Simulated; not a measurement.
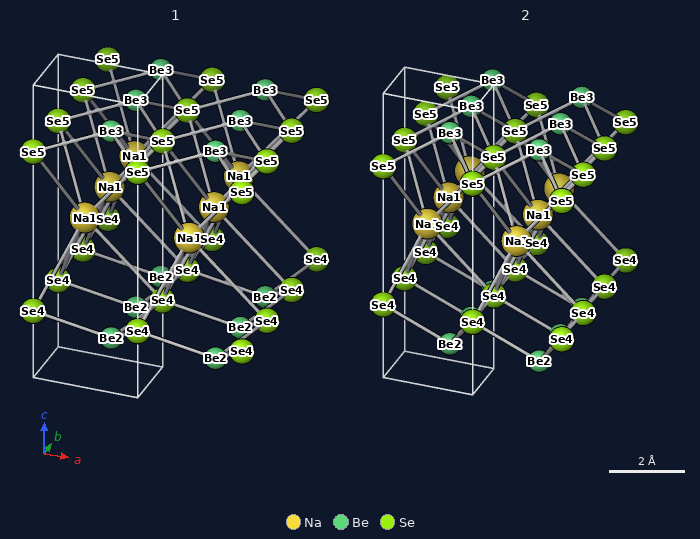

Two geometries of solid NaBe$_{2}$Se$_{2}$ (a generated structure, set up in P-6m2) (coarse preliminary run), drawn at one scale. One is the start of a relaxation, the other its converged end. The picture is a ball-and-stick view of the cell of the calculation, repeated 2 × 3 × 1 with one cell outlined, seen slightly off an axis.

The calculation used DFT PBE, scalar-relativistic, plane waves, PAW. Settings: plane-wave cutoff 420 eV; k-point mesh 6 × 6 × 2; occupations gaussian; smearing width 0.1 eV; no spin polarisation; cell and atoms relaxed; force threshold 0.04 eV/Å; at most 70 steps.

Which of the two is the end point?

Structure 1 is the relaxed one. The largest moves relative to the cell, 0.23 Å, are those of Se4 and Se5. Se4 goes along −c. By element the largest moves are Se 0.23 Å, Be 0.14 Å. Na stays in place. The volume changes by +40.6 %, with a = b 3.143 → 3.673 Å (+16.9 %), c 7.812 → 8.042 Å (+2.9 %). Some distances before and after: Se4–Se4 3.143 → 3.673 Å, Na1–Na1 3.143 → 3.673 Å, Na1–Se4 2.628 → 3.048 Å, Be2–Se4 2.073 → 2.219 Å. Bond angles that change, for instance: Se4–Be2–Se4 98.6° → 111.7°, Be3–Se5–Be3 98.6° → 111.7°, Na1–Se5–Be3 162.6° → 151.2°. The space group stays P-6m2 (No. 187). After 6 accepted moves (8 points after the start) the energy has fallen by 3.158 eV per cell of the calculation. Largest force component: 1 eV/Å at the start, 0.0026 eV/Å at the end. Pressure: 34.86 GPa at the start and 0.00 GPa at the end. At 2 points the geometry stayed and the basis and grid were re-selected for the new cell (energy shift of 26.5 meV per cell of the calculation at most each time).

Limits of the set-up: the k-point mesh is coarse for a cell with partly filled bands.

The PBE cell relaxation behind this (5 atoms in its input) took 55 s of wall time on one thread of Arm Neoverse N1, with a peak memory of 0.37 GiB. Command: `dft run input.yaml --threads 1 --pin off --max-ram 2048MiB --backend cpu --events-out ev --progress --plain --runs-dir out`. The host was shared, so the time is rough. The program was a development build.
